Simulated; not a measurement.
# Nudged elastic band, with input and output: CH₉BN₂Si (part 2 of 2)

Continued. System: CH₉BN₂Si, SMILES BN[SiH2]NC. Method: RKS PBE/cc-pVDZ. It belongs to a series of runs on one base structure; here: band between the two ends.

Geometry of the input (Å):
```
B  -0.6194  1.7101  1.7006
N  -1.1764  0.7527  0.8294
Si -0.6654  0.3795  -0.8542
N  0.1779  -1.1303  -1.1089
C  1.4807  -1.4424  -0.5304
H  0.2977  2.4041  1.3013
H  -1.0612  1.8280  2.8295
H  -1.9438  0.1809  1.2023
H  0.2455  1.5160  -1.2213
H  -1.9101  0.2745  -1.6980
H  -0.4014  -1.9579  -1.2774
H  2.0867  -0.5151  -0.4655
H  1.4349  -1.8765  0.4961
H  2.0416  -2.1530  -1.1748
```

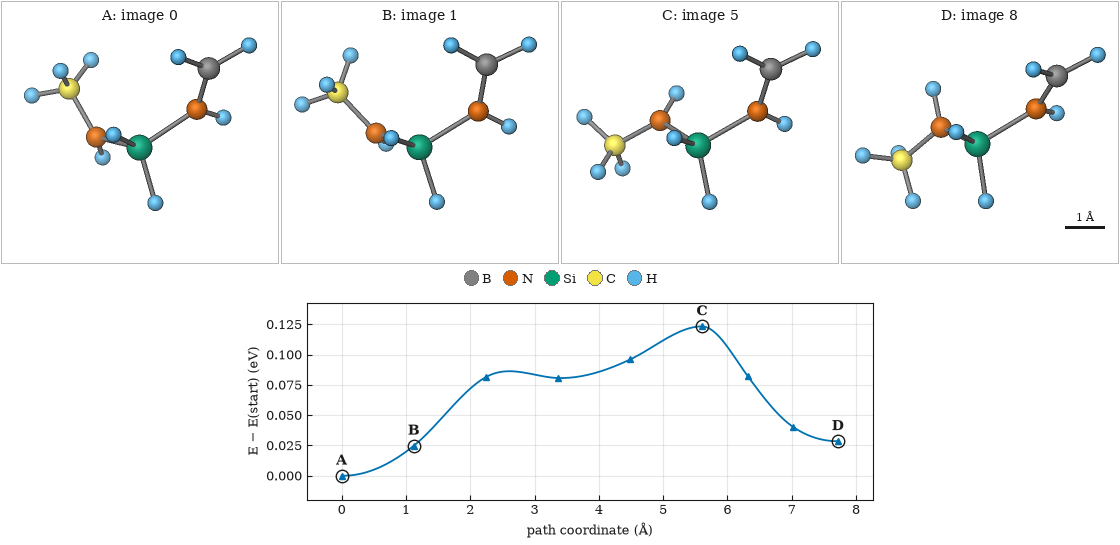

*Images of the last band (counted from 0; ball-and-stick, seen at a tilt) above the energy along the path; the line is a cubic interpolation that uses the forces.*

The highest image is number 5, 0.123 eV above the start and 0.095 eV above the end (the climbing image); the end lies 0.028 eV above the start. The path is 7.72 Å long. The band converged in 27 iterations.

```
Total energy: -12708.43242371 eV, -467.0262774865 hartree
Atom 0 at    -1.180710     1.784302     1.792240 Å, force     0.000013     0.000859     0.000432 eV/Å
Atom 1 at    -1.370374     0.866311     0.739046 Å, force    -0.001992    -0.000510    -0.000221 eV/Å
Atom 2 at    -0.227616     0.512752    -0.587232 Å, force    -0.000101     0.000844     0.000990 eV/Å
Atom 3 at     0.673299    -0.921439    -0.148726 Å, force     0.000305     0.004453     0.000270 eV/Å
Atom 4 at     1.452671    -1.737308    -1.067004 Å, force     0.001292    -0.002173    -0.002479 eV/Å
Atom 5 at    -0.151914     2.432631     1.825157 Å, force     0.000695     0.000148     0.000027 eV/Å
Atom 6 at    -2.043134     1.908287     2.642582 Å, force    -0.000037     0.000434    -0.000117 eV/Å
Atom 7 at    -2.250806     0.339402     0.727020 Å, force     0.000303    -0.000952    -0.000101 eV/Å
Atom 8 at     0.655362     1.723072    -0.756056 Å, force    -0.000343    -0.000439     0.000116 eV/Å
Atom 9 at    -1.028776     0.306574    -1.858644 Å, force     0.000265     0.000037    -0.000203 eV/Å
Atom 10 at     0.405449    -1.385874     0.721698 Å, force     0.000049    -0.002247     0.001685 eV/Å
Atom 11 at     1.761580    -1.128739    -1.942205 Å, force     0.000974    -0.000565    -0.000860 eV/Å
Atom 12 at     2.388874    -2.105992    -0.593173 Å, force    -0.000619     0.000501     0.001047 eV/Å
Atom 13 at     0.903193    -2.623277    -1.466101 Å, force    -0.000804    -0.000390    -0.000587 eV/Å
Dipole moment:    -0.040004    -0.482471    -0.168937 e Å
this run last wrote the band of iteration 27 to [file]; this run last wrote the band within `neb.f_tol` of iteration 26 to [file]
```

**The last band as extended XYZ (Å, eV, eV/Å)**
```
14
Properties=species:S:1:pos:R:3:forces:R:3 image=0 energy=-12708.55566
B    -0.6194    1.7101    1.7006   -0.0005   0.0033   0.0005
N    -1.1764    0.7527    0.8294   -0.0039  -0.0078   0.0051
Si   -0.6654    0.3795   -0.8542    0.0015   0.0018  -0.0049
N     0.1779   -1.1303   -1.1089   -0.0034   0.0001  -0.0030
C     1.4807   -1.4424   -0.5304    0.0036  -0.0021   0.0004
H     0.2977    2.4041    1.3013    0.0008   0.0000   0.0002
H    -1.0612    1.8280    2.8295    0.0020  -0.0003   0.0003
H    -1.9438    0.1809    1.2023   -0.0010   0.0048  -0.0006
H     0.2455    1.5160   -1.2213   -0.0013  -0.0007   0.0003
H    -1.9101    0.2745   -1.6980    0.0008   0.0006  -0.0005
H    -0.4014   -1.9579   -1.2774    0.0011  -0.0010   0.0013
H     2.0867   -0.5151   -0.4655    0.0004   0.0020   0.0004
H     1.4349   -1.8765    0.4961   -0.0005  -0.0003   0.0013
H     2.0416   -2.1530   -1.1748    0.0005  -0.0002  -0.0008
14
Properties=species:S:1:pos:R:3:forces:R:3 image=1 energy=-12708.53090
B    -0.6509    1.6186    1.7642    0.0055   0.0021   0.0022
N    -1.3198    0.8775    0.7705    0.0038  -0.0038   0.0004
Si   -0.6755    0.3450   -0.8251   -0.0006   0.0062  -0.0031
N     0.1608   -1.1840   -0.9299   -0.0087  -0.0099  -0.0171
C     1.5703   -1.3980   -0.6222   -0.0011   0.0101   0.0077
H     0.4973    1.9710    1.5606    0.0016   0.0057  -0.0127
H    -1.2246    1.8960    2.8023    0.0110  -0.0049   0.0014
H    -2.2868    0.5970    0.9718    0.0071  -0.0099   0.0086
H     0.3108    1.3926   -1.2559   -0.0055   0.0028  -0.0016
H    -1.8998    0.2263   -1.6970   -0.0048  -0.0006   0.0008
H    -0.4037   -2.0348   -0.8480   -0.0024  -0.0029  -0.0224
H     2.1299   -0.4558   -0.7930    0.0023  -0.0002   0.0122
H     1.7699   -1.7159    0.4278   -0.0164   0.0054   0.0111
H     2.0092   -2.1649   -1.2973    0.0082   0.0000   0.0127
14
Properties=species:S:1:pos:R:3:forces:R:3 image=2 energy=-12708.47418
B    -0.7827    1.6105    1.7977   -0.0039   0.0252  -0.0031
N    -1.4123    0.9765    0.7091    0.0122  -0.0122  -0.0252
Si   -0.6237    0.3314   -0.7732   -0.0107   0.0077  -0.0010
N     0.2124   -1.1806   -0.5625   -0.0009  -0.0148  -0.0056
C     1.6339   -1.4370   -0.7444   -0.0051   0.0157   0.0032
H     0.4249    1.7657    1.7657    0.0110  -0.0208   0.0055
H    -1.4476    2.0016    2.7405    0.0081  -0.0035  -0.0027
H    -2.4336    0.8808    0.7406   -0.0032   0.0000   0.0189
H     0.4196    1.2991   -1.2583   -0.0034  -0.0009  -0.0025
H    -1.7877    0.2059   -1.7315   -0.0064  -0.0007   0.0049
H    -0.3169   -1.9980   -0.2498   -0.0099  -0.0062  -0.0155
H     2.1415   -0.5013   -1.0528    0.0049   0.0016   0.0066
H     2.1313   -1.7912    0.1871   -0.0054   0.0096   0.0103
H     1.8280   -2.1926   -1.5397    0.0127  -0.0009   0.0062
14
Properties=species:S:1:pos:R:3:forces:R:3 image=3 energy=-12708.47501
B    -0.9325    1.5945    1.8049   -0.0242   0.0162   0.0062
N    -1.4623    1.0076    0.6375    0.0300  -0.0034  -0.0159
Si   -0.5144    0.3627   -0.7365   -0.0020  -0.0073   0.0047
N     0.4123   -1.0147   -0.1855   -0.0060   0.0014  -0.0093
C     1.6255   -1.4984   -0.8351   -0.0019   0.0039   0.0030
H     0.2750    1.6911    1.9160    0.0024  -0.0169   0.0063
H    -1.6867    2.0019    2.6700    0.0009   0.0015  -0.0023
H    -2.4821    0.9682    0.5372   -0.0051   0.0008   0.0101
H     0.5010    1.3489   -1.2515   -0.0002   0.0008  -0.0030
H    -1.5692    0.1122   -1.8003    0.0012  -0.0001  -0.0005
H    -0.1102   -1.7536    0.2956    0.0041   0.0049   0.0014
H     2.1901   -0.6369   -1.2478   -0.0033  -0.0025  -0.0040
H     2.2906   -2.0012   -0.1005    0.0065   0.0010  -0.0013
H     1.4500   -2.2117   -1.6755   -0.0022  -0.0004   0.0046
14
Properties=species:S:1:pos:R:3:forces:R:3 image=5 energy=-12708.43238
B    -1.1807    1.7843    1.7922    0.0000   0.0009   0.0004
N    -1.3704    0.8663    0.7390   -0.0020  -0.0005  -0.0002
Si   -0.2276    0.5128   -0.5872   -0.0001   0.0008   0.0010
N     0.6733   -0.9214   -0.1487    0.0003   0.0045   0.0003
C     1.4527   -1.7373   -1.0670    0.0013  -0.0022  -0.0025
H    -0.1519    2.4326    1.8252    0.0007   0.0001   0.0000
H    -2.0431    1.9083    2.6426    0.0000   0.0004  -0.0001
H    -2.2508    0.3394    0.7270    0.0003  -0.0010  -0.0001
H     0.6554    1.7231   -0.7561   -0.0003  -0.0004   0.0001
H    -1.0288    0.3066   -1.8586    0.0003   0.0000  -0.0002
H     0.4054   -1.3859    0.7217    0.0000  -0.0022   0.0017
H     1.7616   -1.1287   -1.9422    0.0010  -0.0006  -0.0009
H     2.3889   -2.1060   -0.5932   -0.0006   0.0005   0.0010
H     0.9032   -2.6233   -1.4661   -0.0008  -0.0004  -0.0006
14
Properties=species:S:1:pos:R:3:forces:R:3 image=6 energy=-12708.47327
B    -1.1474    1.8321    1.8055   -0.0035  -0.0002  -0.0008
N    -1.3382    0.8545    0.8079   -0.0038   0.0014   0.0008
Si   -0.2414    0.4998   -0.5561    0.0061   0.0039   0.0033
N     0.5169   -1.0397   -0.2149   -0.0185  -0.0153  -0.0097
C     1.3619   -1.7775   -1.1468   -0.0062  -0.0071  -0.0030
H    -0.1651    2.5475    1.7446   -0.0064   0.0050   0.0012
H    -1.9584    1.9367    2.7072   -0.0077   0.0003  -0.0028
H    -2.1675    0.2550    0.8883    0.0034  -0.0034  -0.0021
H     0.6511    1.7146   -0.6709    0.0144   0.0001   0.0229
H    -1.0177    0.3282   -1.8418    0.0186   0.0147  -0.0064
H     0.7060   -1.2437    0.7700    0.0210   0.0112   0.0051
H     1.3399   -1.2979   -2.1471   -0.0332  -0.0162  -0.0114
H     2.4295   -1.8112   -0.8332    0.0011   0.0249  -0.0136
H     1.0173   -2.8277   -1.2841    0.0146  -0.0194   0.0164
14
Properties=species:S:1:pos:R:3:forces:R:3 image=7 energy=-12708.51513
B    -1.1420    1.9003    1.8017   -0.0037   0.0006   0.0003
N    -1.2806    0.8507    0.8707    0.0010   0.0009  -0.0004
Si   -0.2074    0.4935   -0.5112    0.0050   0.0031   0.0018
N     0.5386   -1.0622   -0.1941   -0.0011  -0.0021   0.0020
C     1.2762   -1.8212   -1.1998   -0.0021  -0.0028  -0.0031
H    -0.2229    2.6862    1.6688   -0.0055   0.0037   0.0022
H    -1.9354    1.9956    2.7200   -0.0072  -0.0001  -0.0029
H    -2.0549    0.1925    1.0159    0.0027  -0.0020  -0.0019
H     0.6803    1.7122   -0.6222    0.0085   0.0007   0.0104
H    -0.9847    0.3078   -1.7931    0.0106   0.0055  -0.0014
H     0.9192   -1.1784    0.7512    0.0069   0.0002  -0.0006
H     0.8822   -1.5816   -2.2090   -0.0190  -0.0129  -0.0011
H     2.3707   -1.6085   -1.2172   -0.0033   0.0087  -0.0157
H     1.1479   -2.9162   -1.0532    0.0071  -0.0035   0.0103
14
Properties=species:S:1:pos:R:3:forces:R:3 image=8 energy=-12708.52718
B    -1.1990    1.9800    1.7680    0.0030   0.0044   0.0057
N    -1.1900    0.8392    0.9402   -0.0076  -0.0090  -0.0014
Si   -0.1298    0.5096   -0.4598   -0.0014   0.0007  -0.0025
N     0.6693   -1.0238   -0.1725    0.0000  -0.0022   0.0010
C     1.1794   -1.8903   -1.2309    0.0044  -0.0008  -0.0004
H    -0.4059    2.8761    1.5482   -0.0042  -0.0036   0.0001
H    -1.9946    2.0437    2.6877    0.0018   0.0014  -0.0030
H    -1.8630    0.0950    1.1602    0.0073   0.0087  -0.0030
H     0.7164    1.7562   -0.5785   -0.0007  -0.0015   0.0019
H    -0.9179    0.2878   -1.7290   -0.0005   0.0015   0.0004
H     1.2153   -1.0898    0.6931    0.0009  -0.0016  -0.0013
H     0.5353   -1.7927   -2.1290    0.0000  -0.0007   0.0027
H     2.2246   -1.6630   -1.5485   -0.0044   0.0002   0.0005
H     1.1472   -2.9575   -0.9208    0.0012   0.0027  -0.0009
```

**Results in brief**

- outcome: converged
- highest image above the start: 0.123 eV
- highest image above the end: 0.095 eV
- hardware: 2 threads of Arm Neoverse V1, 24 GiB of memory available, shared host
- wall time: 8.2 min (CPU time 16 min)
- peak memory: 0.17 GiB

Whether the highest image is a saddle point, and of what order, was not checked.
